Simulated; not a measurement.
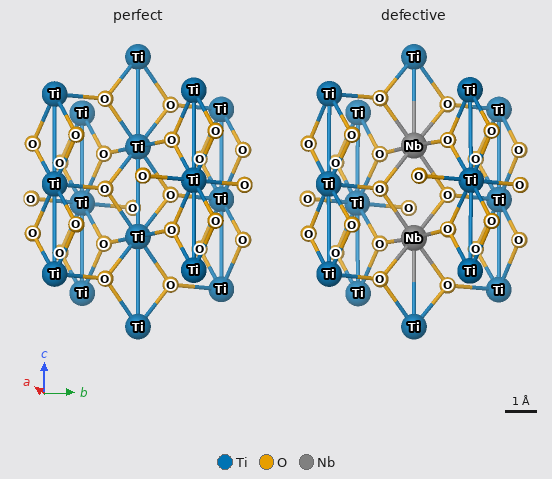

Left: perfect TiO₂. Right: the same region with a pair of point defects, after relaxing the atoms in a supercell of 72 sites. The picture is a ball-and-stick view of the atoms within 4.8 Å of one point, seen from a free direction.

The calculation used an electronic-structure code, DFT, PBEsol, PAW, plane waves. (plane-wave cutoff 420 eV; k-point mesh 1 × 1 × 1; mesh shifted by (0.25, 0.25, 0.25); collinear spin) Fermi-Dirac smearing of 0.01 eV. The axes drawn are those of the host's conventional cell.

Question: Which defect is it?

Answer: Two titanium atoms are replaced by niobium, the two sites 2.9 Å apart.

The charge state of the cell is 0.

Question: How does the lattice respond?

Answer: One site: in the host the Ti atom has 6 O at 1.94 to 1.98 Å; the Nb atom ends with 6 O at 1.95 to 2.00 Å. The other site: in the host the Ti atom has 6 O at 1.94 to 1.98 Å; the Nb atom ends with 6 O at 1.95 to 2.00 Å. Of the host's atoms, a titanium atom moves furthest from its site, by 0.08 Å. The cell's net moment is 0.55 μB.

Cost: the PBEsol relaxation behind this (72 atoms in its input) took 12 s of wall time on one NVIDIA GB200 GPU, with 8 threads of Arm Neoverse V2. The machine was shared with other jobs. The program was a development build.
